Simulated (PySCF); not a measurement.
**B2PLYP/STO-6G run of SeO2 (selenium dioxide)**

Aim: the vertical singlet–triplet gap of SeO2 (selenium dioxide) at B2PLYP/STO-6G, from 2 runs. The job is set up through a Python script.

Program for the calculation: PySCF 2.14.0.

17 further runs of the same task are left out: 7 that didn't finish, 10 set aside as unsound or not needed.

## Step 1: Starting point

SeO2 has 3 atoms, charge 0, and is taken as a singlet. SMILES: `O=[Se]=O`. Geometry: a GFN2-xTB relaxation, a rough one for these elements and not checked as a minimum.

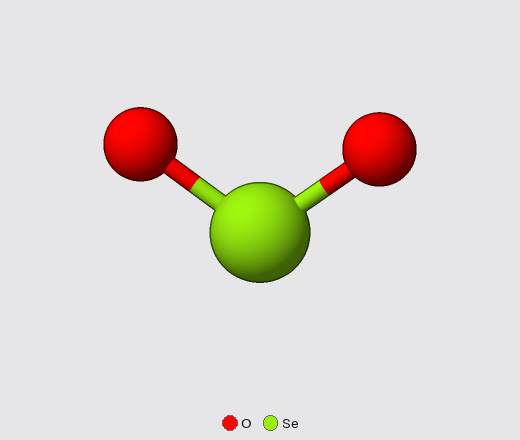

The structure, seen from a chosen angle (oxygen red, selenium green).

## Step 2: The energy at B2PLYP/STO-6G

job.py

```python
from pyscf import gto, dft, mp

mol = gto.M(
    atom='''
O        0.451050      -1.230020       0.101400
Se      -0.535420      -0.070350      -0.271180
O        0.084370       1.300380       0.169780
''',
    verbose=3,
    max_memory=1860,
    basis='sto-6g',
)

calc0 = dft.RKS(mol, xc='0.53*HF + 0.47*B88, 0.73*LYP')
calc0.conv_tol = 1e-10
calc0.grids.level = 5
calc0.kernel()
if not calc0.converged:
    calc0 = calc0.newton().run(calc0.mo_coeff, calc0.mo_occ)

pt = mp.MP2(calc0, frozen=11).run()
energy = calc0.e_tot + 0.27 * pt.e_corr
print('PT2 part  %.8f' % (0.27 * pt.e_corr))
print(f'total energy: {energy:.8f} hartree')
```

Run with:

```
$ OMP_NUM_THREADS=1 python job.py
```

The log of the run:

```text
converged SCF energy = -2538.06510543276
E(RMP2) = -2538.4167298716  E_corr = -0.351624438835255
E(SCS-RMP2) = -2538.41107067039  E_corr = -0.345965237629601
PT2 part  -0.09493860
total energy: -2538.16004403 hartree
```

It took 3.6 s on 1 thread of Arm Neoverse V2, shared host; peak memory 0.23 GiB.

## Step 3: The triplet

input.py

```python
from pyscf import gto, dft, mp

mol = gto.Mole()
mol.atom = [
    ('O', (0.451050, -1.230020, 0.101400)),
    ('Se', (-0.535420, -0.070350, -0.271180)),
    ('O', (0.084370, 1.300380, 0.169780)),
]
mol.spin = 2
mol.max_memory = 1860
mol.charge = 0
mol.basis = 'sto-6g'
mol.verbose = 3
mol.build()

mf = dft.UKS(mol)
mf.xc = '0.53*HF + 0.47*B88, 0.73*LYP'
mf.grids.level = 5
mf.conv_tol = 1e-10
mf.kernel()
if not mf.converged:
    mf = mf.newton().run(mf.mo_coeff, mf.mo_occ)

pt = mp.MP2(mf, frozen=11).run()
e_final = mf.e_tot + 0.27 * pt.e_corr
print('PT2 part  %.8f' % (0.27 * pt.e_corr))
print(f'total energy: {e_final:.8f} hartree')
```

Run with:

```
$ OMP_NUM_THREADS=1 python input.py
```

The log of the run:

```text
WARN: HOMO -0.340747820701456 >= LUMO -0.500416220026564

converged SCF energy = -2538.03396331218  <S^2> = 2.0464189  2S+1 = 3.030788
E(UMP2) = -2538.24410511544  E_corr = -0.210141803261131
E(SCS-UMP2) = -2538.20386768534  E_corr = -0.169904373162983
PT2 part  -0.05673829
total energy: -2538.09070160 hartree
```

It took 6.6 s on 1 thread of Arm Neoverse V2, shared host; peak memory 0.24 GiB.

## Step 4: Results

At B2PLYP/STO-6G, 11 core orbitals frozen:

| quantity | value |
| --- | --- |
| singlet: total energy | -2538.16004 Eh |
| singlet: dipole moment (SCF part) | 1.85 D |
| singlet: HOMO energy (SCF part's orbitals) | -5.56 eV |
| singlet: LUMO energy (SCF part's orbitals) | 1.45 eV |
| singlet: HOMO–LUMO gap (SCF part's orbitals) | 7.00 eV |
| triplet: total energy | -2538.09070 Eh |
| triplet: dipole moment (SCF part) | 1.14 D |
| triplet: HOMO energy (SCF part's orbitals) (highest over α and β) | -4.49 eV |
| triplet: LUMO energy (SCF part's orbitals) (lowest over α and β) | 0.90 eV |
| triplet: ⟨S²⟩ | 2.046 |
| vertical energy of the triplet above the singlet | 1.887 eV |

**Reading.** At this shape the triplet lies 1.89 eV (44 kcal/mol) above the singlet. In a minimal basis such a difference can be off by several eV, whatever the method. Mulliken charges (singlet) run from -0.41 on O1 to +0.83 on Se2; they depend strongly on the basis.
